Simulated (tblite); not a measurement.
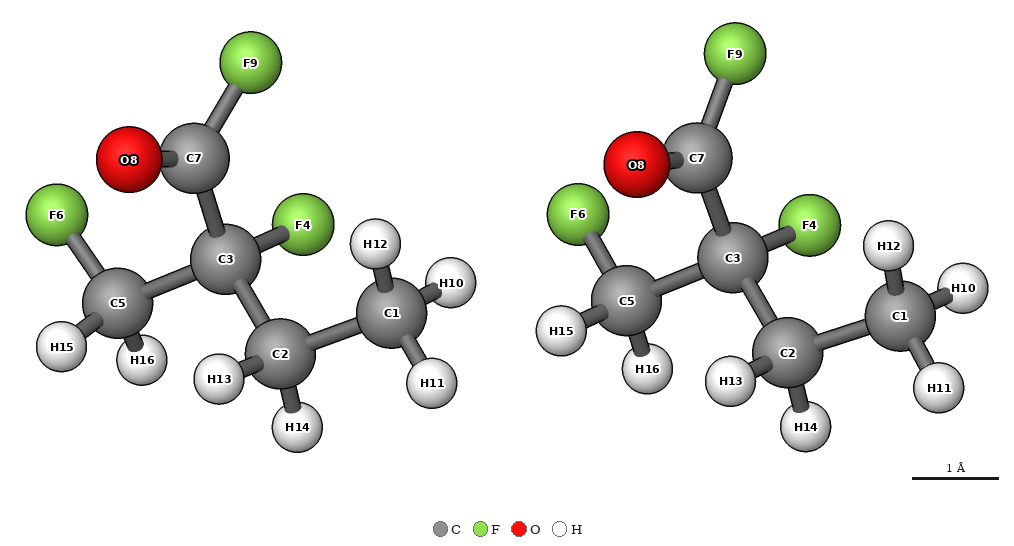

Two geometries of C5H7F3O, drawn at one scale. One is the start of a relaxation, the other its converged end. Style: ball-and-stick. Shown at a tilt.

The calculation used GFN2-xTB geometry optimisation, gas phase in tblite 0.8.0. 

### Which geometry has the lower energy?

The left one is the relaxed one. Over 51 geometry steps the energy falls by 14.5 kJ/mol. The atom that moves furthest after the best rigid fit is F9 (0.28 Å). By element the largest moves are F 0.28 Å, H 0.20 Å, O 0.10 Å, C 0.05 Å. Some distances before and after: C7–O8 1.217 → 1.180 Å, C3–C5 1.510 → 1.537 Å, C3–F4 1.355 → 1.379 Å, C2–H14 1.106 → 1.091 Å. Bond angles that change, for instance: C3–C7–F9 117.4° → 112.6°, O8–C7–F9 117.0° → 121.0°, C3–C2–H13 111.5° → 108.2°. The run took 0.3 s on 1 thread of Arm Neoverse V1, with other jobs on the host.
